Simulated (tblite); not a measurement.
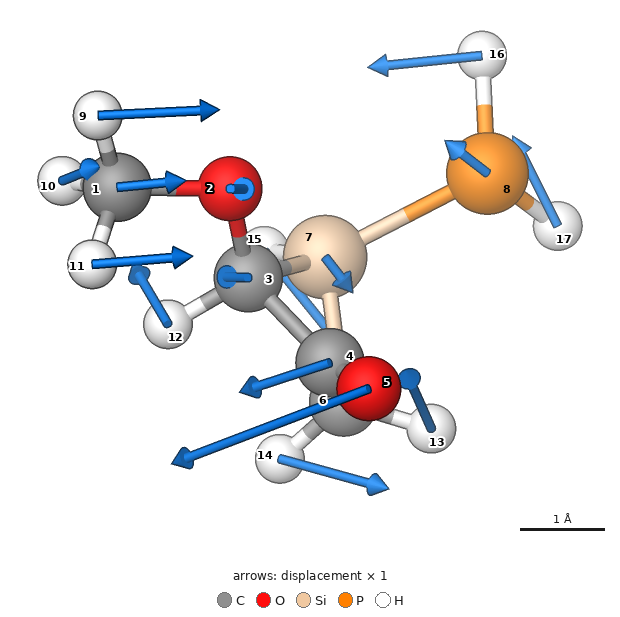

A relaxation of C₄H₉O₂PSi. The starting structure is drawn; blue arrows show the displacements, at their true length. The two geometries are superimposed by the best rigid fit.

Style: ball-and-stick. Shown from a free direction.

Theory: GFN2-xTB geometry optimisation, gas phase in tblite 0.8.0. 

Atoms of which element are displaced furthest, and by how much?

Answer. Oxygen: up to 2.99 Å, against 1.75 Å for hydrogen.

Describe the change and its energy.

Answer. The atom that moves furthest after the best rigid fit is O5 (2.99 Å). Largest moves by element: O 2.99 Å, H 1.75 Å, C 1.36 Å, P 0.74 Å, Si 0.58 Å. Some distances before and after: C3–Si7 1.816 → 1.931 Å, P8–H16 1.462 → 1.385 Å, P8–H17 1.449 → 1.391 Å, C6–Si7 1.879 → 1.923 Å. Among the angles between lasting bonds that change: O2–C3–Si7 119.7° → 98.9°, Si7–P8–H16 113.1° → 95.1°, C3–Si7–P8 118.6° → 100.8°. Among other motions, torsion angles change about C4–C6 by about 70°, O2–C3 by about 60°, C3–Si7 by about 55°. After 181 geometry steps the energy has fallen by 41.8 kcal/mol. Cost: 1.6 s on 1 thread of Arm Neoverse V1, on a shared host.
